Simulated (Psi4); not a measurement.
**Run report: GaCl, excited-state calculation**

GaCl, SMILES [Cl][Ga], computed with TDDFT (BHLYP)/pcseg-1, RKS (Psi4 1.11).

The geometry comes from this level: GFN2-xTB.

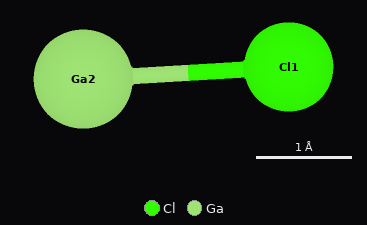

*The input geometry (ball-and-stick view, seen at an oblique angle; atoms are numbered from 1 in the order of the input). Sticks mark near contacts.*

Bond lengths as drawn: Cl–Ga 2.17 Å.

## Input file (job.in)
```python
memory 1600 MB

molecule system {
  0 1
  Cl     0.00000000     0.00000000     0.00000000
  Ga     0.00000000     0.00000000     4.09806007
  units bohr
  symmetry c1
}

set basis pcseg-1
set puream true
set scf_type pk
set dft_radial_points 99
set dft_spherical_points 590
set save_jk true

from psi4.driver.procrouting.response.scf_response import tdscf_excitations
e, wfn = energy("bhhlyp", return_wfn=True)
states = tdscf_excitations(wfn, states=4, tda=False)
print_variables()
```

Launched with:
```bash
psi4 -n 1 job.in job.out
```

## What the program printed
```
Psi4 1.11 release

   => Loading Basis Set <=

    Name: PCSEG-1
    Role: ORBITAL
    Keyword: BASIS

         ---------------------------------------------------------
                                   SCF
                              RKS Reference
                        1 Threads,   1525 MiB Core
         ---------------------------------------------------------

  ==> Geometry <==

    Molecular point group: c1
    Full point group: C_inf_v

    Geometry (in Bohr), charge = 0, multiplicity = 1:

       Center              X                  Y                   Z               Mass
    ------------   -----------------  -----------------  -----------------  -----------------
         CL           0.000000000000     0.000000000000    -2.718732379997    34.968852682000
         GA           0.000000000000     0.000000000000     1.379327690003    68.925573500000

  Running in c1 symmetry.

  Rotational constants: A = ************  B =      0.15451  C =      0.15451 [cm^-1]
  Rotational constants: A = ************  B =   4632.21566  C =   4632.21566 [MHz]
  Nuclear repulsion =  128.597431711146214

  Charge       = 0
  Multiplicity = 1
  Electrons    = 48
  Nalpha       = 24
  Nbeta        = 24

  ==> Algorithm <==

  SCF Algorithm Type is PK.
  DIIS enabled.
  MOM disabled.
  Fractional occupation disabled.
  Guess Type is SAD.
  Energy threshold   = 1.00e-06
  Density threshold  = 1.00e-06
  Integral threshold = 1.00e-12

  ==> Primary Basis <==

  Basis Set: PCSEG-1
    Blend: PCSEG-1
    Number of shells: 19
    Number of basis functions: 45
    Number of Cartesian functions: 48
    Spherical Harmonics?: true
    Max angular momentum: 2

  ==> DFT Potential <==

   => LibXC <=

    Version 7.1.2

   => Composite Functional: BHANDHLYP <=

    BHandHLYP Hyb-GGA Exchange-Correlation Functional

    Defined through Gaussian implementation.

    Deriv               =              1
    GGA                 =           TRUE
    Meta                =          FALSE

    Exchange Hybrid     =           TRUE
    MP2 Hybrid          =          FALSE

   => Exchange Functionals <=

    0.5000         Becke 88

   => Exact (HF) Exchange <=

    0.5000               HF

   => Correlation Functionals <=

    1.0000   Lee, Yang & Parr

   => LibXC Density Thresholds  <==

    XC_HYB_GGA_XC_BHANDHLYP:  1.00E-15

   => Molecular Quadrature <=

    Radial Scheme          =       TREUTLER
    Pruning Scheme         =           NONE
    Nuclear Scheme         =       TREUTLER

    Blocking Scheme        =         OCTREE
    BS radius alpha        =              1
    Pruning alpha          =              1
    Radial Points          =             99
    Spherical Points       =            590
    Total Points           =         107937
    Total Blocks           =            928
    Max Points             =            256
    Max Functions          =             44
    Weights Tolerance      =       1.00E-15

  ==> Integral Setup <==

  Using in-core PK algorithm.
   Calculation information:
      Number of atoms:                   2
      Number of AO shells:              19
      Number of primitives:             54
      Number of atomic orbitals:        48
      Number of basis functions:        45

      Integral cutoff                 1.00e-12
      Number of threads:                 1

  Performing in-core PK
  Using 1072260 doubles for integral storage.
  We computed 16567 shell quartets total.
  Whereas there are 18145 unique shell quartets.

  ==> DiskJK: Disk-Based J/K Matrices <==

    J tasked:                  Yes
    K tasked:                  Yes
    wK tasked:                  No
    Memory [MiB]:             1028
    Schwarz Cutoff:          1E-12

  Cached 100.0% of DFT collocation blocks in 0.113 [GiB].

  Minimum eigenvalue in the overlap matrix is 2.5019704132E-02.
  Reciprocal condition number of the overlap matrix is 7.9755007075E-03.
    Using symmetric orthogonalization.

  ==> Pre-Iterations <==

  SCF Guess: Superposition of Atomic Densities via on-the-fly atomic UHF (no occupation information).

   -------------------------
    Irrep   Nso     Nmo
   -------------------------
     A         45      45
   -------------------------
    Total      45      45
   -------------------------

  ==> Iterations <==

                        Total Energy        Delta E     RMS |[F,P]|

   @RKS iter SAD: -2380.43935586825455   -2.38044e+03   0.00000e+00
   @RKS iter   1: -2384.35664065332139   -3.91728e+00   1.95082e-02 ADIIS/DIIS
   @RKS iter   2: -2384.71345435982221   -3.56814e-01   1.11539e-02 ADIIS/DIIS
   @RKS iter   3: -2384.84120098870471   -1.27747e-01   2.27878e-03 ADIIS/DIIS
   @RKS iter   4: -2384.84742708944577   -6.22610e-03   7.15589e-04 ADIIS/DIIS
   @RKS iter   5: -2384.84811665491907   -6.89565e-04   7.36925e-05 DIIS
   @RKS iter   6: -2384.84812540839403   -8.75347e-06   1.56660e-05 DIIS
   @RKS iter   7: -2384.84812594790219   -5.39508e-07   3.96067e-06 DIIS
   @RKS iter   8: -2384.84812598217741   -3.42752e-08   3.44252e-07 DIIS
  Energy and wave function converged.

  ==> Post-Iterations <==

   Electrons on quadrature grid:
      Ntotal   =   47.9999994265 ; deviation = -5.735e-07

    Orbital Energies [Eh]
    ---------------------

    Doubly Occupied:

       1A   -374.878816     2A   -102.741778     3A    -46.743373
       4A    -41.362730     5A    -41.362730     6A    -41.361251
       7A     -9.841942     8A     -7.497668     9A     -7.495404
      10A     -7.495404    11A     -5.862159    12A     -4.092204
      13A     -4.092204    14A     -4.088033    15A     -1.020487
      16A     -1.015988    17A     -1.015988    18A     -1.012691
      19A     -1.012691    20A     -0.895099    21A     -0.479985
      22A     -0.378203    23A     -0.378203    24A     -0.308461

    Virtual:

      25A     -0.036676    26A     -0.036676    27A      0.052224
      28A      0.176883    29A      0.282957    30A      0.282957
      31A      0.293477    32A      0.293477    33A      0.294420
      34A      0.334506    35A      0.334506    36A      0.338706
      37A      0.475710    38A      0.475710    39A      0.582742
      40A      0.747280    41A      0.841811    42A      0.841811
      43A      0.925390    44A      0.925390    45A      1.131169

    Final Occupation by Irrep:
              A
    DOCC [    24 ]
    NA   [    24 ]
    NB   [    24 ]

  @RKS Final Energy: -2384.84812598217741

   => Energetics <=

    Nuclear Repulsion Energy =            128.5974317111462142
    One-Electron Energy =               -3576.5799061797570175
    Two-Electron Energy =                1115.9525911479554452
    DFT Exchange-Correlation Energy =     -52.8182426615219356
    Empirical Dispersion Energy =           0.0000000000000000
    VV10 Nonlocal Energy =                  0.0000000000000000
    Total Energy =                      -2384.8481259821774074

Computation Completed

Properties will be evaluated at   0.000000,   0.000000,   0.000000 [a0]

Properties computed using the SCF density matrix

 Multipole Moments:

 ------------------------------------------------------------------------------------
     Multipole            Electronic (a.u.)      Nuclear  (a.u.)        Total (a.u.)
 ------------------------------------------------------------------------------------

 L = 1.  Multiply by 2.5417464519 to convert [e a0] to [Debye]
 Dipole X            :         -0.0000000            0.0000000           -0.0000000
 Dipole Y            :         -0.0000000            0.0000000           -0.0000000
 Dipole Z            :          4.3908666           -3.4592921            0.9315745
 Magnitude           :                                                    0.9315745

 ------------------------------------------------------------------------------------

	total time  =          5 seconds =       0.08 minutes

******************************************************************************************
**********                               WARNING                                **********
**********       The names of excited state variables changed between 1.5       **********
**********     and 1.6. For a quick solution, remove the symmetry specifier     **********
**********   from the variable name. For full details, see 'Notes on Psivars'   **********
**********                        in the documentation.                         **********
******************************************************************************************

         ---------------------------------------------------------
                         TDSCF excitation energies
         ---------------------------------------------------------

  ==> Options <==

     Residual threshold  : 1.0000e-04
     Initial guess       : denominators
     Reference           : RHF
     Solver type         : RPA (Hamiltonian)

  ==> Requested Excitations <==

      4 singlet states with A symmetry

  ==> Seeking the lowest 4 singlet states with A symmetry

                        Generalized Hamiltonian Solver

  ==> Options <==

    Max number of iterations        = 60
    Eigenvector tolerance           = 1.0000e-04
    Max number of expansion vectors = 800

  => Iterations <=
                              Max[D[value]]     Max[|R|]   # vectors
  HamiltonianSolver iter   1:   2.41154e-01  1.24727e-01     16
  HamiltonianSolver iter   2:   6.24522e-03  1.90296e-02     24
  HamiltonianSolver iter   3:   7.53204e-05  3.54279e-03     32
  HamiltonianSolver iter   4:   3.36992e-06  4.61739e-04     40
  HamiltonianSolver iter   5:   2.29790e-08  4.75345e-05     46      Converged

******************************************************************************************
**********                               WARNING                                **********
**********  Length-gauge rotatory strengths are **NOT** gauge-origin invariant  **********
******************************************************************************************

                                    Excitation Energy         Total Energy        Oscillator Strength             Rotatory Strength
     #   Sym: GS->ES (Trans)        au              eV              au          au (length)    au (velocity)    au (length)    au (velocity)
    ---- -------------------- --------------- --------------- --------------- --------------- --------------- --------------- ---------------
     1        A->A (1 A)       0.18371         4.99888        -2384.66442      0.1474          0.1559         -0.0000         -0.0000
     2        A->A (1 A)       0.18371         4.99888        -2384.66442      0.1474          0.1559          0.0000          0.0000
     3        A->A (1 A)       0.23646         6.43447        -2384.61166      0.0000          0.0000          0.0000          0.0000
     4        A->A (1 A)       0.23871         6.49555        -2384.60942      0.0000          0.0000          0.0000         -0.0000

Contributing excitations and de-excitations
Only contributions with abs(coeff) > 1.00e-01 will be printed:

Excited State    1 (1 A):   0.18371 au   248.02 nm f = 0.1474
  Sums of squares: Xssq =  1.011186e+00; Yssq =  1.118563e-02; Xssq - Yssq =  1.000000e+00
     21a  ->  25a    -0.100605 ( 1.012%)
     24a  ->  25a     0.995596 (99.121%)

Excited State    2 (1 A):   0.18371 au   248.02 nm f = 0.1474
  Sums of squares: Xssq =  1.011186e+00; Yssq =  1.118563e-02; Xssq - Yssq =  1.000000e+00
     21a  ->  26a     0.100605 ( 1.012%)
     24a  ->  26a    -0.995596 (99.121%)

Excited State    3 (1 A):   0.23646 au   192.69 nm f = 0.0000
  Sums of squares: Xssq =  1.000453e+00; Yssq =  4.532287e-04; Xssq - Yssq =  1.000000e+00
     22a  ->  25a    -0.679723 (46.202%)
     22a  ->  26a     0.184703 ( 3.412%)
     23a  ->  25a     0.184703 ( 3.412%)
     23a  ->  26a     0.679723 (46.202%)

Excited State    4 (1 A):   0.23871 au   190.88 nm f = 0.0000
  Sums of squares: Xssq =  1.000134e+00; Yssq =  1.343139e-04; Xssq - Yssq =  1.000000e+00
     22a  ->  25a    -0.111402 ( 1.241%)
     22a  ->  26a    -0.695810 (48.415%)
     23a  ->  25a     0.695810 (48.415%)
     23a  ->  26a    -0.111402 ( 1.241%)

******************************************************************************************
**********                               WARNING                                **********
**********       The names of excited state variables changed between 1.5       **********
**********     and 1.6. For a quick solution, remove the symmetry specifier     **********
**********   from the variable name. For full details, see 'Notes on Psivars'   **********
**********                        in the documentation.                         **********
******************************************************************************************

  Variable Map:
  ----------------------------------------------------------------------------
  "CURRENT ENERGY"              =>   -2384.848125982177
  "CURRENT REFERENCE ENERGY"    =>   -2384.848125982177
  "DD SOLVATION ENERGY"         =>       0.000000000000
  "DFT FUNCTIONAL TOTAL ENERGY" =>   -2384.848125982177
  "DFT TOTAL ENERGY"            =>   -2384.848125982177
  "DFT VV10 ENERGY"             =>       0.000000000000
  "DFT XC ENERGY"               =>     -52.818242661522
  "GRID ELECTRONS ALPHA"        =>      23.999999713260
  "GRID ELECTRONS BETA"         =>      23.999999713260
  "GRID ELECTRONS TOTAL"        =>      47.999999426520
  "NUCLEAR REPULSION ENERGY"    =>     128.597431711146
  "ONE-ELECTRON ENERGY"         =>   -3576.579906179757
  "PCM POLARIZATION ENERGY"     =>       0.000000000000
  "PE ENERGY"                   =>       0.000000000000
  "SCF ITERATION ENERGY"        =>   -2384.848125982177
  "SCF ITERATIONS"              =>       8.000000000000
  "SCF TOTAL ENERGY"            =>   -2384.848125982177
  "TWO-ELECTRON ENERGY"         =>    1115.952591147955
  "XC GRID RADIAL POINTS"       =>      99.000000000000
  "XC GRID SPHERICAL POINTS"    =>     590.000000000000
  "XC GRID TOTAL POINTS"        =>  107937.000000000000

  Array Variable Map:
  ----------------------------------------------------------------------------
  "CURRENT DIPOLE"              =>      -0.000000000000 ... 0.931574521516 1 by 3
  "SCF DIPOLE"                  =>      -0.000000000000 ... 0.931574521516 1 by 3
  "SCF TOTAL ENERGIES"          =>   -2380.439355868255 ... -2384.848125982177 1 by 9

    Psi4 run time: 0:00:15.98
```

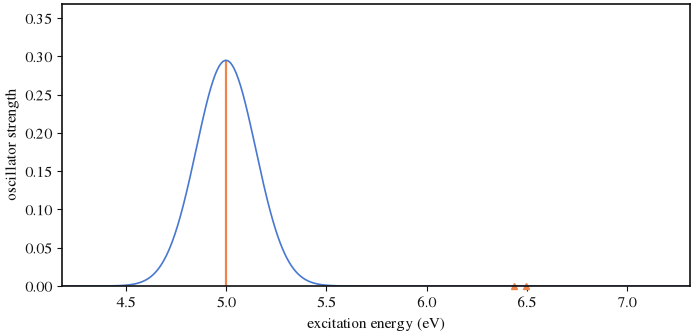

*Computed excitations as sticks (degenerate states added up, dark ones marked on the axis), with a Gaussian envelope of 0.35 eV full width at half maximum, scaled to the tallest.*

Of the 4 states the lowest lies at 5.00 eV (f = 0.147); the strongest line is at 5.00 eV, or 248 nm (f = 0.295, summed over 2 states that lie within 0.004 eV).

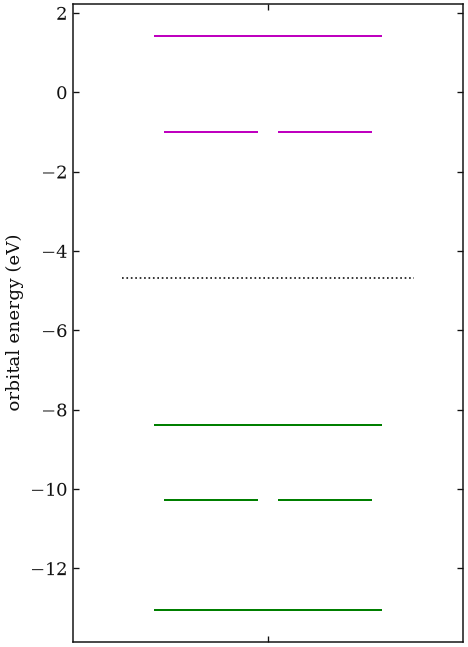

*Orbital energies near the frontier; the dotted line parts filled from empty levels, and levels within 0.02 eV of each other stand side by side.*

Highest filled −8.39 eV, lowest empty −1.00 eV, 7.39 eV apart.

## Summary

```json
{"quantity": "outcome", "value": "converged"}
{"quantity": "total energy", "value": "−2384.848126 hartree"}
{"quantity": "basis functions", "value": "45"}
{"quantity": "HOMO", "value": "−8.39 eV"}
{"quantity": "LUMO", "value": "−1.00 eV"}
{"quantity": "dipole moment", "value": "2.37 D"}
{"quantity": "lowest excitation", "value": "5.00 eV"}
{"quantity": "hardware", "value": "1 thread of AMD EPYC 7571, 12 GiB of memory available, shared host"}
{"quantity": "wall time", "value": "19 s"}
{"quantity": "peak memory", "value": "0.35 GiB"}
```
